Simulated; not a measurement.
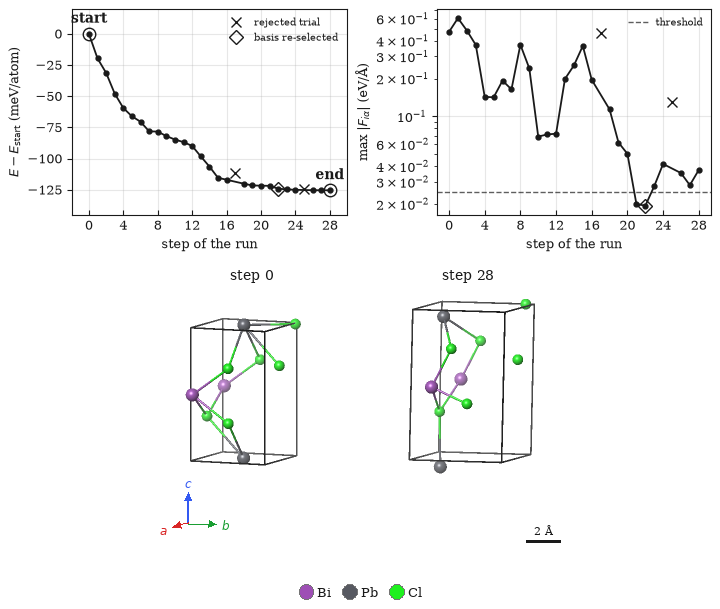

First and last geometry of a relaxation of a crystal of BiPbCl₅ (a generated structure, set up in P1) (coarse preliminary run), with the history of the run. Style: ball-and-stick. Shown: the cell of the calculation, slightly off an axis.

Level of theory: DFT PBE, scalar-relativistic, plane waves, PAW.

Input file:
```yaml
crystal:
  lattice:
    - [4.8075758814, -0.0031090188, -0.0123016398]
    - [-0.0031090188, 4.856969024, 0.003756906]
    - [-0.0210510622, 0.0064289691, 8.0751667692]
  atoms:
    - { symbol: Bi, position: [-0.0035034821, 1.0189458511, 0.4964022424] }
    - { symbol: Pb, position: [0.4840550319, 0.4932889232, 1.0002285696] }
    - { symbol: Cl, position: [-0.0099822277, 0.5046827993, 0.29383288] }
    - { symbol: Cl, position: [0.004985143, 0.5069305865, 0.7074466578] }
    - { symbol: Cl, position: [0.5134109933, 1.0095809249, 0.3038786672] }
    - { symbol: Cl, position: [0.501076621, 0.9815532061, 0.708902259] }
    - { symbol: Cl, position: [0.0099579206, -0.0149822911, -0.010691276] }
basis:
  ecutwfc: 420
kpoints:
  mp_grid: { grid: [4, 4, 2] }
hamiltonian:
  xc: pbe
scf:
  occupations: { method: gaussian, width: 0.1 }
  lower_state_search: "off"
output:
  forces: true
  stress: true
  eigenvalues: true
relax:
  adjacent_minimum: "off"
  f_tol: 0.025
  max_steps: 60
  cell: { stress_tol: 0.25 }
```

Command:
```bash
dft run input.yaml --threads 1 --pin off --max-ram 2560MiB --backend cpu --events-out ev --progress --plain --runs-dir out
```

**Read the history and describe the run.**

The run was cut off at its time limit before the relaxation converged, so the last structure is only a point on the way. The atom that moves furthest relative to the cell is Pb2 (2.03 Å roughly along [0 −3 −1]). By element the largest moves are Pb 2.03 Å, Bi 1.23 Å, Cl 1.06 Å. The volume changes by +27.4 %, with a 4.808 → 4.350 Å (−9.5 %), b 4.857 → 6.052 Å (+24.6 %), c 8.075 → 9.134 Å (+13.1 %), α 89.9° → 87.3°, β 90.3° → 90.0°, γ 90.1° → 90.5°. Some distances before and after: Pb2–Cl5 3.512 → 6.942 Å, Bi1–Cl4 3.013 → 5.261 Å, Pb2–Cl3 3.365 → 5.458 Å, Pb2–Cl6 3.339 → 5.409 Å. Near contacts open: Bi1–Cl4 (3.01 → 5.26 Å). Among the angles between lasting bonds that change: Cl5–Bi1–Cl6 175.3° → 143.9°, Cl5–Bi1–Cl6 174.2° → 143.8°, Cl4–Bi1–Cl5 108.3° → 127.9°. The space group stays P1 (No. 1). After 25 accepted moves (28 points after the start) the energy has fallen by 125 meV per atom. The largest force component goes from 0.47 to 0.037 eV/Å. Pressure: −2.06 GPa at the start and −0.01 GPa at the end. The line search rejected the trial steps at points 17, 25 of the run, counted from 0. At 1 point the geometry stayed and the basis and grid were re-selected for the new cell (energy shift of 2.3 meV per atom at most each time).

```csv
step,"E − E(0), meV/atom","largest force component, eV/Å","pressure, GPa","volume, Å³/atom",note
0,0.00,0.4709,-2.06,26.937,
1,-19.72,0.6057,0.57,25.433,
2,-31.32,0.4824,0.41,25.533,
3,-47.94,0.3705,0.90,25.639,
4,-59.49,0.1431,0.74,26.171,
5,-66.12,0.1417,0.50,26.702,
6,-70.48,0.1925,0.66,27.294,
7,-78.19,0.1640,-0.23,28.808,
8,-78.37,0.3719,0.29,29.496,
9,-81.98,0.2411,0.53,30.643,
10,-84.75,0.0690,-0.10,30.297,
11,-86.83,0.0717,-0.01,30.415,
12,-89.88,0.0727,0.01,30.773,
13,-98.24,0.1988,0.35,31.217,
14,-106.36,0.2542,0.35,31.512,
15,-115.41,0.3637,0.28,31.340,
16,-116.96,0.1955,0.21,31.604,
17,-111.95,0.4596,0.29,32.781,rejected
18,-120.14,0.1136,-0.21,31.895,
19,-121.53,0.0618,0.07,31.840,
20,-121.72,0.0503,-0.14,32.284,
21,-121.84,0.0202,0.03,32.109,
22,-124.15,0.0193,0.16,32.109,"same geometry, new basis"
23,-124.66,0.0277,0.09,32.567,
24,-125.05,0.0418,0.01,33.246,
25,-124.19,0.1294,0.14,34.277,rejected
26,-125.35,0.0354,-0.03,33.813,
27,-125.42,0.0283,0.05,34.238,
28,-125.42,0.0374,-0.01,34.308,
```

The PBE cell relaxation behind this (7 atoms in its input) was stopped at its time limit after 5.7 min of wall time on one thread of Arm Neoverse V2, with a peak memory of 0.47 GiB. The host was shared, so the time is rough. The program was a development build.
